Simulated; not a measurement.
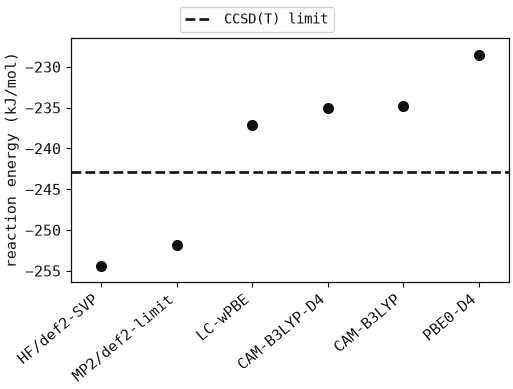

Electronic reaction energy of C₂H₆Mg (C[CH2][MgH]) + C₂H₈OSi (CCO[SiH3]) → MgSiH₄O ([MgH][O][SiH3]) + C₄H₁₀ (CCCC) (SMILES in brackets) at several levels (functionals in def2-TZVPP unless a basis is named), isolated molecules at PBE0-D4 triple-zeta geometries, minima by their frequencies, no zero-point or thermal terms. The line is frozen-core CCSD(T) at the basis limit (MP2 extrapolated from triple and quadruple zeta, plus CCSD(T) less MP2 in a smaller set). No dispersion term is added to LC-wPBE and CAM-B3LYP. The distance of HF/def2-SVP to the limit includes basis error. The limit lies 5.8 kJ/mol from CCSD(T)/def2-TZVPP, so the line itself is uncertain by a part of that.

**Which level comes closest to the line (CCSD(T) limit), and which misses most?**

Closest LC-wPBE (−237.1 kJ/mol), against −242.9 kJ/mol; farthest PBE0-D4 (−228.5 kJ/mol).

**Give the values.**

```csv
level,kJ/mol,less CCSD(T) limit
HF/def2-SVP,−254.4,−11.4
MP2/def2-limit,−251.9,−9.0
LC-wPBE,−237.1,5.8
CAM-B3LYP-D4,−235.1,7.8
CAM-B3LYP,−234.8,8.1
PBE0-D4,−228.5,14.4
CCSD(T) limit,−242.9,0.0
```

Caveats: outer-core shells are correlated without core-valence functions, which makes the correlated values less sure; one conformer of each flexible molecule.
